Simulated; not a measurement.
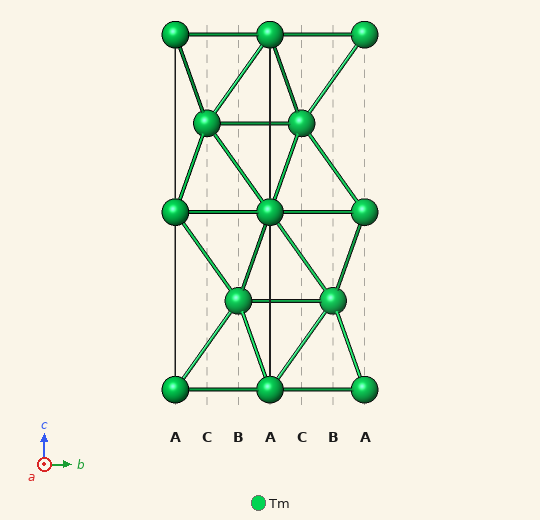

The picture looks along a close-packed row of the hexagonal mesh; c points upwards. The dashed lines mark the three columns A (0, 0), B (1/3, 2/3) and C (2/3, 1/3). The sequence starts with the first layer at or above the cell's origin.

Tm: coordinates from a relaxation at fixed volume with DFT r2SCAN, scalar-relativistic, plane waves, PAW; the starting structure was generated, so it need not be a known form of this composition.

### Read off the stacking sequence over one period.

Tm(A) – Tm(B) – Tm(A) – Tm(C) (four layers in 11.89 Å).

### Taking all atoms as equal spheres, what packing is it?

As equal spheres, ABAC: a mixed close packing, (ch) in Jagodzinski's notation.

### What short polytype symbol fits?

Polytype symbol 4H, Ramsdell's symbol (number of layers in the repeat and lattice).

Time and hardware: the r2SCAN fixed-volume relaxation behind this (4 atoms in its input) took 3.2 min of wall time on 4 threads of Intel Xeon 6975P-C (Granite Rapids), with a peak memory of 2.6 GiB. The host was shared with other jobs. The program was a development build.
